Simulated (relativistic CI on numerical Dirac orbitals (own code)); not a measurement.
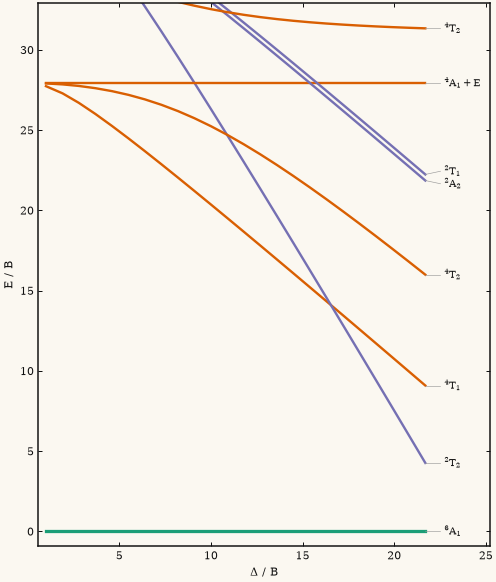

Energies of the terms of d⁵ in a tetrahedral field as Δ is swept, with B = 530 cm⁻¹, C = 1,900 cm⁻¹. Parametric ligand-field model of a d shell (Racah B and C, crystal field, no spin-orbit coupling), computed by exact diagonalisation. Parity subscripts are left off.

Question: Describe the ground state along the sweep.

Answer: The ground term is ⁶A₁ over the whole range.
